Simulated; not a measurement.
## How settings change the result for 60-degree dislocation dipole in a C-Si solid solution (shuffle set) (144 atoms)

One fixed geometry of 60-degree dislocation dipole in a C-Si solid solution (shuffle set) (144 atoms) is solved on a ladder of settings. A setting counts as converged where the r.m.s. difference of forces stays under 1 % of the r.m.s. force.

Calculated with an electronic-structure code; Kohn-Sham DFT, PBE, PAW (set soft_2), plane waves.

### 1. Set-up

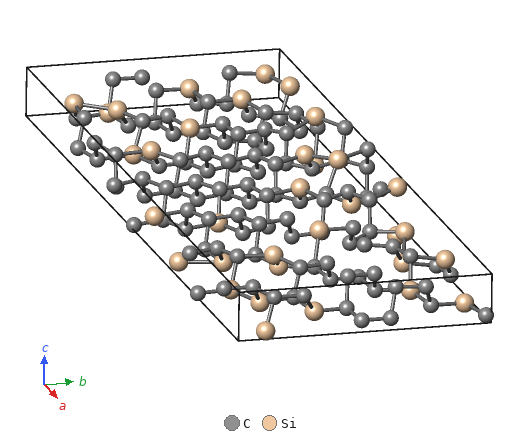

The cell as given, slightly off an axis (carbon grey, silicon light orange). Bonds to atoms that aren't drawn are left out. Some periodic images of atoms are drawn too.

The cell holds 144 atoms: 112 C and 32 Si. Cell: a = 29.266 Å, b = 13.868 Å, c = 2.816 Å, α = 92.9°, β = 90.0°, γ = 85.0°. It derives from C and Si. Diamond-structure C lattice (a = 3.9826 Å, the value set for the mixture), x, y, z along [11-2], [111], [1-10], 6 x 2 x 1 period; two opposite 60-degree dislocations along z, half a cell apart on one glide plane, laid by the isotropic elastic field summed over images, cell tilted by half the Burgers vector; 32 of 144 C sites given to Si at random (lattice constant by Vegard's rule between C and Si); minimised with a classical potential.

Before any run, some limits are plain. The cell is under 6 Å thick along one periodic direction, so every atom has periodic images of itself close by, which move with it. The host structure and its lattice constant were typed by rule, without a check against the phase diagram.

### 2. Plane-wave single point

This run is the reference for what follows, at a cutoff of 420 eV.

input.yaml reads:

```yaml
crystal:
  lattice:
    - [29.26601, 0.0, 0.0]
    - [1.2194, 13.81408, 0.0]
    - [0.0, -0.14352, 2.81246]
  atoms:
    - { symbol: C, position: [0.90437, 0.02191, 0.62721] }
    - { symbol: C, position: [0.90912, 0.13161, 0.63702] }
    - { symbol: C, position: [0.95543, 0.17706, 0.6287] }
    - { symbol: C, position: [0.95847, 0.29155, 0.634] }
    - { symbol: C, position: [0.81162, 0.99757, 0.11167] }
    - { symbol: Si, position: [0.81365, 0.12623, 0.14638] }
    - { symbol: Si, position: [0.87638, 0.18852, 0.15041] }
    - { symbol: C, position: [0.86807, 0.32892, 0.16456] }
    - { symbol: Si, position: [0.92829, 0.35959, 0.14428] }
    - { symbol: C, position: [0.92619, 0.48944, 0.15137] }
    - { symbol: C, position: [0.74169, 0.02329, 0.59946] }
    - { symbol: C, position: [0.73558, 0.13615, 0.63321] }
    - { symbol: C, position: [0.7802, 0.17816, 0.65679] }
    - { symbol: Si, position: [0.79291, 0.31099, 0.69044] }
    - { symbol: C, position: [0.84775, 0.37026, 0.66846] }
    - { symbol: C, position: [0.84163, 0.48192, 0.68174] }
    - { symbol: C, position: [0.89813, 0.5158, 0.66478] }
    - { symbol: C, position: [0.89469, 0.62432, 0.662] }
    - { symbol: C, position: [0.95397, 0.65855, 0.65316] }
    - { symbol: C, position: [0.96187, 0.77124, 0.65212] }
    - { symbol: Si, position: [0.66477, 0.04534, 0.06124] }
    - { symbol: C, position: [0.63217, 0.17673, 0.11384] }
    - { symbol: Si, position: [0.69795, 0.19306, 0.14694] }
    - { symbol: C, position: [0.68313, 0.3332, 0.18303] }
    - { symbol: Si, position: [0.74266, 0.37433, 0.20895] }
    - { symbol: C, position: [0.76005, 0.50153, 0.22389] }
    - { symbol: C, position: [0.81219, 0.52127, 0.19864] }
    - { symbol: C, position: [0.81027, 0.63403, 0.20045] }
    - { symbol: C, position: [0.86659, 0.65129, 0.18509] }
    - { symbol: Si, position: [0.87862, 0.78227, 0.18616] }
    - { symbol: C, position: [0.93982, 0.81185, 0.15373] }
    - { symbol: Si, position: [0.93335, 0.94974, 0.11644] }
    [... 106 atom lines left out ...]
    - { symbol: C, position: [0.03078, 0.65116, 0.14863] }
    - { symbol: C, position: [0.0391, 0.76098, 0.14237] }
    - { symbol: C, position: [0.09503, 0.80105, 0.16186] }
    - { symbol: C, position: [0.11802, 0.90609, 0.15536] }
    - { symbol: C, position: [0.01405, 0.79181, 0.65118] }
    - { symbol: Si, position: [0.02201, 0.92566, 0.6143] }
kpoints:
  mp_grid: { grid: [1, 1, 5] }
hamiltonian:
  xc: pbe
scf:
  occupations: { method: gaussian, width: 0.05 }
output:
  forces: true
  stress: true
  populations: true
  dos:
    method: { smearing: { sigma: 0.08 } }
    de: 0.1
    projected: { site_lists: { C: [C], Si: [Si] } }
  eigenvalues: true
  write_density: true
  write_potential: true
  volumetric_format: npy
  elf: true
```

On the command line:

```bash
dft run input.yaml --threads 4 --pin off --max-ram 8192MiB --backend cpu --events-out ev --progress --plain --runs-dir out
```

Numbers of over 12 decimals in the logs are rounded to 6 here.

What it wrote:

```text
Engine: dft, aarch64-unknown-linux-gnu
Pseudopotentials: kind: paw
Pseudopotential: C, paw, valence charge 4, recommended cutoff 420 eV (normal), C.paw
Pseudopotential: Si, paw, valence charge 4, recommended cutoff 420 eV (normal), Si.paw
[... 5 lines on functional and potentials left out ...]
Crystal: 144 atoms, lattice volume = 1137.030 Å³
Basis set: ecut = 420 eV, 22287 PW (Γ), exchange–correlation on 400×192×40 points (8 copies of the dense FFT grid, shifted against one another)
Bands: 432, of which v1, the nominal top of the filled ones, is band 288 counted from 1 (287 counted from 0)
Symmetry: 1 space group operations
Space group: P1 (ITA 1), of the structure as read, at distance tolerance 1.0e-4 Å
k-points: 3 of 5 (time reversal used)
[... 5 lines on functional and potentials left out ...]
Initial density: superposition of atomic densities (neutral atoms: chi_scale 0, normalization atom), corrected by the library's trained network
Initial wavefunctions: pseudopotential atomic-orbital guess
Functional: x = pbe(κ = 0.804, μ = 0.219515), c = pbe(β = 0.066725)
SCF iter   1: F=—  HF=-48345.590268 eV  |F-HF|=—  |Δ(HF+E_count)|=         —  Δρ=1.36e-2  dr2=1.31e1  ethr=1.77e-3  ⟨swp⟩=5.7  Hψ=5398  notcnv=0  defer=360
preconditioner: auto → Kerker (q_TF=auto, 2.436 Å⁻¹)  [metal: Δε(μ)=0.041 eV  Ē_g=13.214 eV  σ=0.050 eV  W_gap=0.38  n_scr=252 (ndim 8)  ℏωp=26.4 eV  f_vac=0.000  D(μ)=24.96/eV (n_scr^D=130)]
SCF iter   2: F=—  HF=-48344.942141 eV  |F-HF|=—  |Δ(HF+E_count)|=   6.48e-1  Δρ=7.12e-3  dr2=5.28e0  ethr=1.77e-3  ⟨swp⟩=1.0  Hψ=1491  notcnv=0  defer=366
SCF iter   3: F=—  HF=-48344.577752 eV  |F-HF|=—  |Δ(HF+E_count)|=   3.64e-1  Δρ=7.27e-3  dr2=2.61e0  ethr=9.16e-4  ⟨swp⟩=2.0  Hψ=921  notcnv=0  defer=367
SCF iter   4: F=—  HF=-48344.544784 eV  |F-HF|=—  |Δ(HF+E_count)|=   3.30e-2  Δρ=3.84e-3  dr2=1.34e0  ethr=4.54e-4  ⟨swp⟩=2.0  Hψ=1314  notcnv=0  defer=384
SCF iter   5: F=—  HF=-48344.486889 eV  |F-HF|=—  |Δ(HF+E_count)|=   5.79e-2  Δρ=2.55e-3  dr2=8.27e-1  ethr=2.32e-4  ⟨swp⟩=1.0  Hψ=884  notcnv=0  defer=393
SCF iter   6: F=—  HF=-48344.459442 eV  |F-HF|=—  |Δ(HF+E_count)|=   2.74e-2  Δρ=2.81e-3  dr2=6.73e-1  ethr=1.44e-4  ⟨swp⟩=2.0  Hψ=1091  notcnv=0  defer=410
SCF iter   7: F=—  HF=-48344.450799 eV  |F-HF|=—  |Δ(HF+E_count)|=   8.64e-3  Δρ=1.03e-3  dr2=1.21e-1  ethr=1.17e-4  ⟨swp⟩=1.0  Hψ=1290  notcnv=0  defer=410
SCF iter   8: F=—  HF=-48344.447156 eV  |F-HF|=—  |Δ(HF+E_count)|=   3.64e-3  Δρ=5.60e-4  dr2=4.80e-2  ethr=2.10e-5  ⟨swp⟩=1.0  Hψ=886  notcnv=0  defer=410
SCF iter   9: F=—  HF=-48344.445691 eV  |F-HF|=—  |Δ(HF+E_count)|=   1.47e-3  Δρ=4.53e-4  dr2=2.92e-2  ethr=8.33e-6  ⟨swp⟩=1.7  Hψ=888  notcnv=0  defer=410
SCF iter  10: F=—  HF=-48344.445218 eV  |F-HF|=—  |Δ(HF+E_count)|=   4.73e-4  Δρ=1.73e-4  dr2=1.04e-2  ethr=5.06e-6  ⟨swp⟩=1.0  Hψ=886  notcnv=0  defer=410
SCF iter  11: F=—  HF=-48344.445055 eV  |F-HF|=—  |Δ(HF+E_count)|=   1.62e-4  Δρ=9.96e-5  dr2=3.50e-3  ethr=1.81e-6  ⟨swp⟩=1.0  Hψ=886  notcnv=0  defer=410
SCF iter  12: F=—  HF=-48344.444973 eV  |F-HF|=—  |Δ(HF+E_count)|=   8.27e-5  Δρ=6.91e-5  dr2=1.08e-3  ethr=6.07e-7  ⟨swp⟩=1.3  Hψ=887  notcnv=0  defer=410
SCF iter  13: F=—  HF=-48344.444955 eV  |F-HF|=—  |Δ(HF+E_count)|=   1.74e-5  Δρ=5.41e-5  dr2=3.18e-4  ethr=1.87e-7  ⟨swp⟩=2.0  Hψ=1041  notcnv=0  defer=410
SCF iter  14: F=—  HF=-48344.444943 eV  |F-HF|=—  |Δ(HF+E_count)|=   1.26e-5  Δρ=2.12e-5  dr2=9.87e-5  ethr=5.52e-8  ⟨swp⟩=2.0  Hψ=999  notcnv=0  defer=410
SCF iter  15: F=—  HF=-48344.445055 eV  |F-HF|=—  |Δ(HF+E_count)|=   1.12e-4  Δρ=1.01e-5  dr2=2.14e-5  ethr=1.71e-8  ⟨swp⟩=1.7  Hψ=1162  notcnv=0  defer=410
SCF iter  16: F=—  HF=-48344.445054 eV  |F-HF|=—  |Δ(HF+E_count)|=   5.87e-7  Δρ=6.16e-6  dr2=6.98e-6  ethr=3.71e-9  ⟨swp⟩=2.0  Hψ=907  notcnv=0  defer=410
SCF iter  17: F=—  HF=-48344.445054 eV  |F-HF|=—  |Δ(HF+E_count)|=   2.22e-7  Δρ=3.29e-6  dr2=2.45e-6  ethr=1.21e-9  ⟨swp⟩=2.0  Hψ=911  notcnv=0  defer=410
SCF iter  18: F=—  HF=-48344.445054 eV  |F-HF|=—  |Δ(HF+E_count)|=   6.66e-8  Δρ=2.13e-6  dr2=3.62e-7  ethr=4.25e-10  ⟨swp⟩=1.7  Hψ=893  notcnv=0  defer=410
SCF iter  19: F=—  HF=-48344.445054 eV  |F-HF|=—  |Δ(HF+E_count)|=   2.65e-8  Δρ=1.23e-6  dr2=1.87e-7  ethr=6.29e-11  ⟨swp⟩=2.0  Hψ=1383  notcnv=0  defer=410
SCF iter  20: F=-48344.445054 eV  HF=-48344.445054 eV  |F-HF|=3.01e-8  |Δ(HF+E_count)|=   5.89e-9  Δρ=4.37e-7  dr2=3.11e-8  ethr=1.74e-11  ⟨swp⟩=18.3  Hψ=10353  notcnv=0
SCF 1 converged in 20 iterations: F = -48344.445054 eV  dr2 = 3.11e-8
  greatest PAW one-centre occupation: 0.676 electrons in one spin orbital (limit 2), on the Si atom at site 104 (counted from 0), in its partial waves of l = 0
SCF converged after 20 iterations
Free energy (F): -48344.445054 eV
Harris-Foulkes:  -48344.445054 eV  (|F-HF|=3.01e-8)
Internal energy: -48344.392708 eV  (E = F + TS)
E sigma→0 (E₀):  -48344.418881 eV
Entropy (-TS):   -0.052346 eV (-0.364 meV/atom)
Fermi energy:    12.408123 eV
--- Per-component energies (eV) ---
  E_band       = 2074.210516
  E_kinetic    = 11444.108213
  E_local      = -14835.062179  (includes V_loc(G=0)·N_el)
  E_nonlocal   = 3797.009446
  E_hartree    = 5346.326279
  E_xc         = -7196.022809
  E_vxc        = -8235.282784  (∫ρ·V_xc dr)
  E_paw        = -27496.197839  (= ΣΔE_a)
  E_vpaw       = -789.215812  (= ΣTr[D̂ρ^β])
  E_aug_tail   = 0.001049  (compensation charges beyond the density's cutoff)
  E_ewald      = -19404.554868
  E_smearing   = -0.052346  (= −TS)
  E_closure    = 0.000000  (closes the sum)
  Σ components = -48344.445054   (vs F -48344.445054, Δ=0.00e0)
--- Forces (eV/Å), atoms counted from 1 ---
  atom   1  C     -0.52448055    -2.98786936    -0.25651594
  atom   2  C      0.21059620     1.23724493     0.14432805
  atom   3  C      1.52230648    -0.31098341    -0.09513570
  atom   4  C     -1.81943153     0.37298480     0.03739109
  atom   5  C      2.37172821     0.31543536     0.49079543
  atom   6  Si    -1.55124220    -0.09134136    -0.17052963
  atom   7  Si     1.49204882     1.16324694    -0.14021603
  atom   8  C      2.07771796    -0.54483037    -0.10487289
  atom   9  Si    -0.67629555    -3.32575304     0.12610908
  atom  10  C      0.53513399    -2.46656252    -0.26807792
  atom  11  C     -0.92001768     0.41302416     0.39295668
  atom  12  C     -1.85043338     0.49070512    -0.12495277
  atom  13  C      1.27786230     0.26058126     0.13854999
  atom  14  Si    -0.79871001    -1.93309407    -0.17190185
[...]
atom 143  C     -0.68846305     2.62408981    -0.11143015
  atom 144  Si    -2.11823358    -0.02883114     0.27456430
  max |Σ_I F_I| component: 5.29e-5 eV/Å
--- Stress (GPa, compression-positive) ---
        5.746541      -5.487168      -0.535929
       -5.487168       4.963211       2.447894
       -0.535930       2.447895     -17.580654
  P = ⅓ Tr σ = -2.2903 GPa (-22.903 kbar)
--- Band table (eV) ---
  k-point 0: bands = ["-8.4117", "-8.0813", "-7.8189", "-7.7588", [... 416 levels ...], "18.6062", "18.6606", "18.6725", "18.7104", "18.7580", "18.8206", "18.8381", "18.8906", "18.9080", "18.9420", "18.9752", "19.0374"]
  k-point 1: bands = ["-7.8325", "-7.5056", "-7.2413", "-7.1834", [... 416 levels ...], "18.8931", "18.9117", "18.9634", "19.0085", "19.0409", "19.0877", "19.1220", "19.1591", "19.1953", "19.2230", "19.2536", "19.2676"]
  k-point 2: bands = ["-6.1510", "-5.8449", "-5.5831", "-5.5308", [... 416 levels ...], "19.5251", "19.5835", "19.6010", "19.6168", "19.6726", "19.7297", "19.7427", "19.7761", "19.7986", "19.8512", "19.8777", "19.9021"]
--- Löwdin populations: 144 sites ---
  site symbol       q [e]
     0      C      4.6337
     1      C      4.4078
     2      C      4.4328
[...]
143     Si      3.2158
  spilling = 0.007093 (of n_electrons = 576.000000)
```

The job ended after 8.8 min (4 threads of Arm Neoverse N1, shared host; peak memory 5.5 GiB).

The run gave:

```yaml
free_energy: -48344.4451 eV
free_energy_per_atom: -335.7253 eV/atom
scf_cycles: 20
pressure: -2.29 GPa
r_m_s_force_component: 1.002 eV/Å
longest_force: 4.484 eV/Å
fermi_energy: 12.41 eV
levels_partly_filled_by_over_2_per_cent: 7
spilling_of_the_projection: 0.007093
```

The r.m.s. force component of 1.0 eV/Å and the pressure of -2.3 GPa set the scale for the differences below.

### 3. Functional LDA

LDA has no gradient correction and tends to overbind.

This step: Kohn-Sham DFT, LDA, PAW (set soft_2), plane waves.

Edit input.yaml of step 2 so:

```diff
@@ -10,3 +10,3 @@
 hamiltonian:
-  xc: pbe
+  xc: lda
 scf:
@@ -22,5 +22 @@
   eigenvalues: true
-  write_density: true
-  write_potential: true
-  volumetric_format: npy
-  elf: true
```

What it wrote:

```text
[...]
Crystal: 144 atoms, lattice volume = 1137.030 Å³
Basis set: ecut = 420 eV, 22287 PW (Γ)
Bands: 432, of which v1, the nominal top of the filled ones, is band 288 counted from 1 (287 counted from 0)
Symmetry: 1 space group operations
[...]
k-points: 3 of 5 (time reversal used)
[...]
SCF iter   1: F=—  HF=-46598.842175 eV  |F-HF|=—  |Δ(HF+E_count)|=         —  Δρ=1.48e-2  dr2=1.33e1  ethr=1.77e-3  ⟨swp⟩=5.7  Hψ=5392  notcnv=0  defer=359
[...]
SCF iter  19: F=—  HF=-46597.576289 eV  |F-HF|=—  |Δ(HF+E_count)|=   3.03e-8  Δρ=1.66e-6  dr2=3.70e-7  ethr=1.57e-10  ⟨swp⟩=1.7  Hψ=909  notcnv=0  defer=410
SCF iter  20: F=-46597.576288 eV  HF=-46597.576289 eV  |F-HF|=8.82e-8  |Δ(HF+E_count)|=   1.22e-8  Δρ=8.59e-7  dr2=9.09e-8  ethr=1.74e-11  ⟨swp⟩=13.0  Hψ=7266  notcnv=0
SCF 1 converged in 20 iterations: F = -46597.576288 eV  dr2 = 9.09e-8
[...]
SCF converged after 20 iterations
Free energy (F): -46597.576288 eV
[...]
Internal energy: -46597.524351 eV  (E = F + TS)
E sigma→0 (E₀):  -46597.550320 eV
Entropy (-TS):   -0.051938 eV (-0.361 meV/atom)
Fermi energy:    12.160664 eV
[...]
Σ components = -46597.576288   (vs F -46597.576288, Δ=0.00e0)
--- Forces (eV/Å), atoms counted from 1 ---
  atom   1  C     -0.42491561    -2.89779978    -0.26464792
  atom   2  C      0.28459438     1.16428842     0.13787451
  atom   3  C      1.37967817    -0.26398086    -0.09588160
  atom   4  C     -1.65845267     0.36043601     0.04857705
[...]
atom 144  Si    -2.16317537    -0.01195689     0.30145065
  max |Σ_I F_I| component: 1.01e-4 eV/Å
--- Stress (GPa, compression-positive) ---
       -4.755965      -5.510822      -0.526862
       -5.510822      -5.546198       2.430683
       -0.526862       2.430683     -27.717509
  P = ⅓ Tr σ = -12.6732 GPa (-126.732 kbar)
--- Band table (eV) ---
[...]
--- Löwdin populations: 144 sites ---
  site symbol       q [e]
     0      C      4.6187
     1      C      4.3998
     2      C      4.4232
[...]
143     Si      3.2328
  spilling = 0.006888 (of n_electrons = 576.000000)
```

Run time: 8.2 min. Hardware: 4 threads; peak memory 5.4 GiB.

Forces differ from the reference by 63 meV/Å r.m.s., 6.3 % of their size; the pressure by -10 GPa.

### 4. Cutoff 200 eV

A lower cutoff means fewer plane waves; the question is what that does to the forces. It goes from 420 to 200 eV.

This step: Kohn-Sham DFT, PBE, PAW (set soft_2), plane waves.

input.yaml, the sections that differ from step 3:

```yaml
hamiltonian:
  xc: pbe
output:
  forces: true
  stress: true
  populations: intrinsic
  dos:
    method: { smearing: { sigma: 0.15 } }
    de: 0.1
    projected: { site_lists: { C: [C], Si: [Si] } }
  eigenvalues: true
basis:
  ecutwfc: "200 eV"
# crystal, kpoints, scf: as in step 3
```

What it wrote:

```text
Warning: basis.ecutwfc = 200 eV is below the records' recommended 420 eV, and the density's cutoff is lower with it unless basis.ecutrho_ratio is high enough to keep the records' density cutoff: compare with a run at a higher cutoff
[...]
Crystal: 144 atoms, lattice volume = 1137.030 Å³
Basis set: ecut = 200 eV, 7305 PW (Γ), exchange–correlation on 270×128×30 points (8 copies of the dense FFT grid, shifted against one another)
Bands: 432, of which v1, the nominal top of the filled ones, is band 288 counted from 1 (287 counted from 0)
Symmetry: 1 space group operations
[...]
k-points: 3 of 5 (time reversal used)
[...]
SCF iter   1: F=—  HF=-48183.140561 eV  |F-HF|=—  |Δ(HF+E_count)|=         —  Δρ=4.95e-2  dr2=1.96e1  ethr=1.77e-3  ⟨swp⟩=6.0  Hψ=5395  notcnv=0  defer=297
[...]
SCF iter  20: F=-48180.082105 eV  HF=-48180.082105 eV  |F-HF|=6.52e-8  |Δ(HF+E_count)|=   1.90e-8  Δρ=6.41e-7  dr2=6.74e-8  ethr=1.74e-11  ⟨swp⟩=12.0  Hψ=6701  notcnv=0
SCF 1 converged in 20 iterations: F = -48180.082105 eV  dr2 = 6.74e-8
[...]
SCF converged after 20 iterations
Free energy (F): -48180.082105 eV
[...]
Internal energy: -48180.031424 eV  (E = F + TS)
E sigma→0 (E₀):  -48180.056765 eV
Entropy (-TS):   -0.050681 eV (-0.352 meV/atom)
Fermi energy:    12.656531 eV
[...]
--- Forces (eV/Å), atoms counted from 1 ---
  atom   1  C     -1.23416432    -3.38845883    -0.26329551
  atom   2  C     -0.32432666     1.45409925     0.17559745
  atom   3  C      2.11046706    -0.55120678    -0.08433915
  atom   4  C     -2.31557064     0.43546519    -0.03470140
  atom   5  C      3.07674488     0.40743468     0.53676289
  atom   6  Si    -0.90311893    -0.14493065    -0.15698212
  atom   7  Si     0.97181059     1.32160876    -0.13308814
  atom   8  C      2.56007770    -1.25313253    -0.21525631
  atom   9  Si    -0.75297791    -3.26169644     0.16588829
  atom  10  C      0.39343738    -2.59261387    -0.09693879
  atom  11  C     -1.71701956    -0.10327770     0.21580950
  atom  12  C     -2.59856306     1.13423091    -0.06100391
  atom  13  C      1.61625515     0.70421878     0.14548300
  atom  14  Si    -0.94270300    -1.76460639    -0.15790815
[...]
atom 143  C     -0.54477224     3.06488910    -0.12408953
  atom 144  Si    -1.75186752     0.04372890     0.22390580
  max |Σ_I F_I| component: 1.93e-3 eV/Å
--- Stress (GPa, compression-positive) ---
       25.792992      -4.592985      -0.451859
       -4.592986      27.060693       2.617163
       -0.451859       2.617164       4.153862
  P = ⅓ Tr σ = 19.0025 GPa (190.025 kbar)
--- Band table (eV) ---
[...]
--- intrinsic populations: 144 sites ---
  site symbol       q [e]
     0      C      4.6838
     1      C      4.4357
     2      C      4.4708
[...]
143     Si      3.2492
  spilling = 0.000000 (of n_electrons = 576.000000)
```

Wall time 2.9 min (4 threads); peak memory 2.5 GiB.

The program notes that the cutoff lies under the one recommended for these potentials.

Forces differ from the reference by 411 meV/Å r.m.s., 41 % of their size, far over a tolerance of 1 %; the energy by +1141 meV/atom and the pressure by +21 GPa. The setting is coarser than the default on purpose.

(Part 1 of 3 ends here.)

[Logs are printed without paths, hosts, clocks, repeated set-up lines and the standing remarks that a program may print on its own settings, such as how far it seeks lower states.]

[Hosts, paths, dates, database ids (printed as entryN), source tags and the programs' standing remarks are cut or masked in the printed files.]
